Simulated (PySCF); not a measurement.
Run report: C₈H₁₀GeO₂Os, excited-state calculation

- system: C₈H₁₀GeO₂Os (Os(C5H4Me)(CO)2(GeH3))
- method: TDDFT CAM-B3LYP/def2-SVPD, vertical, gas phase, core orbitals frozen in the response (PySCF 2.14.0)

The geometry comes from this level: PBE0-D3(BJ)/def2-SVP. It belongs to a series of runs on one base structure; here: ligand: Me to GeH3.

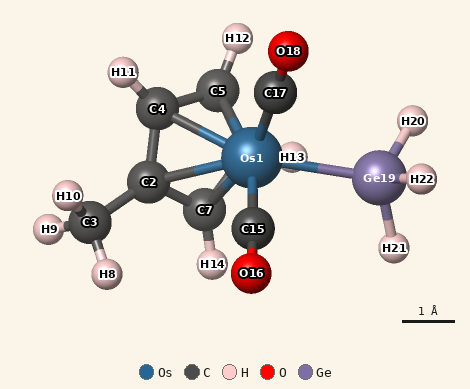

*The structure (ball-and-stick view, seen at a tilt; atoms are numbered from 1 in the order of the input). Sticks mark near contacts.*

Bond lengths as drawn: C–C 1.42 to 1.49 Å, C–H 1.09 to 1.10 Å, C–O 1.15 Å, C–Os 1.87 to 2.29 Å, Ge–H 1.55 Å and Ge–Os 2.50 Å.

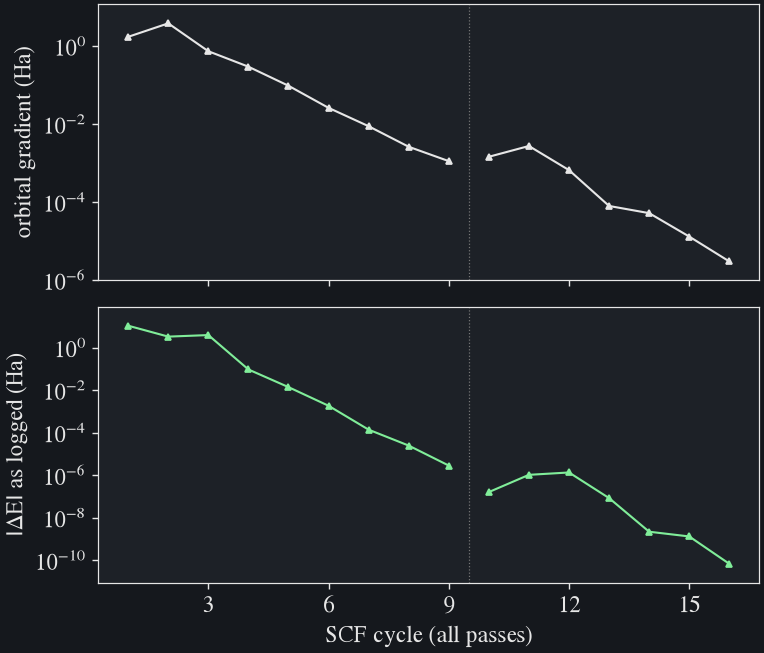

*Convergence of the self-consistent field: orbital gradient and size of the energy change against the SCF cycle. The dotted line marks the change from a coarse to the final integration grid.*

The first 9 cycles use a coarse grid, the final grid takes over at cycle 10, and the field converges after 16 cycles in all.

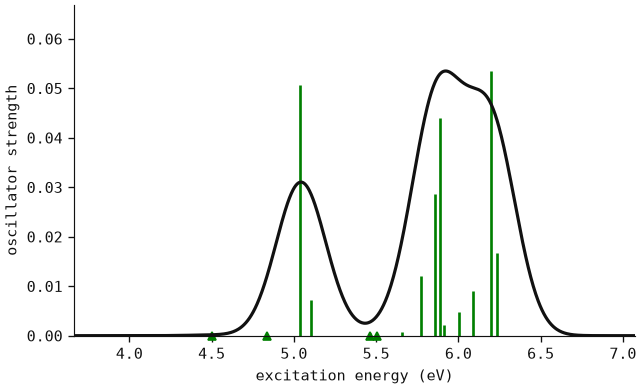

*Computed excitations as sticks (degenerate states added up, dark ones marked on the axis), with a Gaussian envelope of 0.35 eV full width at half maximum, scaled to the tallest.*

Of the 15 states the lowest lies at 4.50 eV (f = 0.000); the strongest line is at 6.20 eV, or 200 nm (f = 0.053).

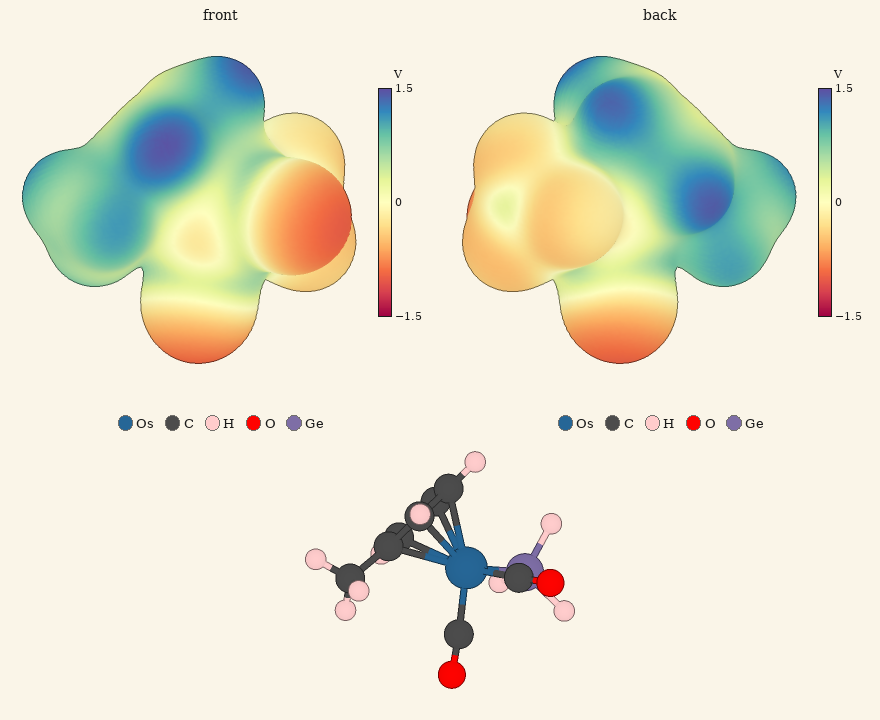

*The molecular electrostatic potential painted on the density surface at 0.002 e/bohr³, seen at a tilt and from behind; the colour scale runs from red (negative) to blue (positive). The bare structure is drawn below in the same view.*

Its dipole moment is 5.12 D.

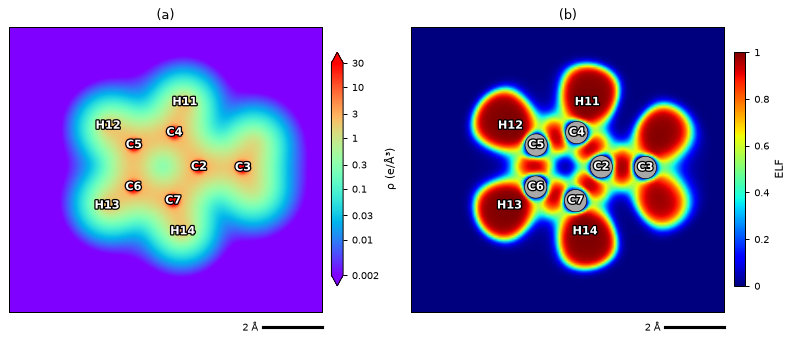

*(a) electron density; (b) ELF on the plane of atoms C4, C2 and C7. Grey discs, where drawn, cover atomic cores.*

Atoms in the plane: C and H.

These pictures come from the run below.

Input
```
{"job": {"kind": "uv", "xc": "CAM-B3LYP", "basis": "def2-SVPD", "ip": false, "nstates": 15}, "charge": 0, "multiplicity": 1}
Os    -0.484419     0.021712    -0.500865
C      1.026637     0.891841     0.989360
C      2.114578     1.861596     0.665639
C     -0.287565     1.208805     1.438090
C     -0.981780    -0.014523     1.728492
C     -0.091117    -1.089858     1.458890
C      1.141271    -0.542889     0.993263
H      2.773610     1.476083    -0.124392
H      2.734092     2.049951     1.557262
H      1.702084     2.822104     0.328910
H     -0.685579     2.214933     1.561612
H     -1.996808    -0.102730     2.110766
H     -0.312467    -2.148977     1.584180
H      2.030341    -1.109183     0.721216
C      0.457490     0.280417    -2.097890
O      1.087135     0.456307    -3.046074
C     -2.024731     0.754810    -1.282298
O     -2.974852     1.227158    -1.728319
Ge    -1.222596    -2.176777    -1.434079
H     -2.306688    -2.824860    -0.533474
H     -0.047366    -3.187446    -1.486427
H     -1.815301    -2.113514    -2.860862
```

The first line tells a small driver script what to run in PySCF; the rest is the geometry in Å.

Launch command:
```bash
OMP_NUM_THREADS=2 python <driver script> task.json out
```

What the program printed
```
coarse grid: 92896 points
cycle   1  E = -2627.6640273122  dE = -1.065e+01  |g| = 1.724e+00  |ddm| = 1.940e+01
cycle   2  E = -2624.3965791110  dE =  3.267e+00  |g| = 3.821e+00  |ddm| = 2.921e+01
cycle   3  E = -2628.2602258388  dE = -3.864e+00  |g| = 7.363e-01  |ddm| = 2.741e+01
cycle   4  E = -2628.3534081906  dE = -9.318e-02  |g| = 2.954e-01  |ddm| = 1.325e+00
cycle   5  E = -2628.3671860388  dE = -1.378e-02  |g| = 9.590e-02  |ddm| = 5.384e-01
cycle   6  E = -2628.3690156357  dE = -1.830e-03  |g| = 2.598e-02  |ddm| = 3.291e-01
cycle   7  E = -2628.3691531302  dE = -1.375e-04  |g| = 8.784e-03  |ddm| = 1.028e-01
cycle   8  E = -2628.3691776922  dE = -2.456e-05  |g| = 2.613e-03  |ddm| = 3.563e-02
cycle   9  E = -2628.3691805129  dE = -2.821e-06  |g| = 1.118e-03  |ddm| = 1.437e-02
final grid: 194608 points
cycle  10  E = -2628.3691174956  dE = -1.602e-07  |g| = 1.447e-03  |ddm| = 2.624e-02
cycle  11  E = -2628.3691164592  dE =  1.036e-06  |g| = 2.734e-03  |ddm| = 9.154e-03
cycle  12  E = -2628.3691177947  dE = -1.336e-06  |g| = 6.578e-04  |ddm| = 7.184e-03
cycle  13  E = -2628.3691178781  dE = -8.340e-08  |g| = 7.923e-05  |ddm| = 1.237e-03
cycle  14  E = -2628.3691178803  dE = -2.185e-09  |g| = 5.187e-05  |ddm| = 3.389e-04
cycle  15  E = -2628.3691178816  dE = -1.312e-09  |g| = 1.301e-05  |ddm| = 3.107e-04
cycle  16  E = -2628.3691178817  dE = -6.776e-11  |g| = 2.993e-06  |ddm| = 6.186e-05
converged SCF energy = -2628.3691178817

Static polarisability (au): isotropic 160.112, principal 146.593 152.978 180.766

Singlet excitations
state   eV       nm        f      main configurations
  1   4.5041    275.3   0.00024   H->L 0.85
  2   4.8345    256.5   0.00003   H-1->L 0.68, H->L+1 0.13
  3   5.0353    246.2   0.05073   H->L+1 0.55, H-1->L 0.09, H-2->L+1 0.09
  4   5.1066    242.8   0.00721   H-1->L+1 0.72
  5   5.4639    226.9   0.00052   H->L+2 0.32, H-3->L 0.23, H-2->L 0.22
  6   5.5045    225.2   0.00001   H->L+4 0.32, H->L+5 0.13, H-1->L 0.09
  7   5.6586    219.1   0.00081   H->L+7 0.26, H->L+6 0.15, H-1->L+4 0.12
  8   5.7704    214.9   0.01204   H->L+3 0.45, H-2->L+1 0.17
  9   5.8606    211.6   0.02868   H-2->L 0.22, H-2->L+1 0.12, H->L+4 0.11
 10   5.8869    210.6   0.04399   H-2->L+1 0.19, H-1->L+3 0.16, H->L+3 0.12
 11   5.9149    209.6   0.00223   H-2->L 0.26, H-3->L 0.20, H-1->L+3 0.17
 12   6.0048    206.5   0.00481   H-1->L+2 0.55, H-1->L+4 0.11
 13   6.0885    203.6   0.00910   H-1->L+4 0.22, H-3->L 0.17, H->L+7 0.10
 14   6.2010    199.9   0.05349   H-1->L+7 0.20, H-1->L+6 0.15, H-3->L+1 0.13
 15   6.2343    198.9   0.01680   H-3->L 0.16, H-1->L+4 0.10, H-1->L+3 0.09

Triplet excitations (Tamm-Dancoff, eV): 4.2804 4.4216 4.5376 4.6634
```

Results in brief

| quantity | value |
| --- | --- |
| outcome | converged |
| total energy | −2628.369118 hartree |
| HOMO | −7.89 eV |
| LUMO | 0.26 eV |
| dipole moment | 5.12 D |
| mean polarisability | 160.11 a.u. |
| lowest singlet excitation | 4.50 eV |
| hardware | 2 CPU threads, shared host |
| wall time | 2.7 min (CPU time 5.8 min) |
| peak memory | 3.3 GiB |

Spin–orbit coupling is left out, which matters for the heavy atoms.

Hardware: 2 threads of Intel Xeon 6975P-C. The machine was shared with other jobs.
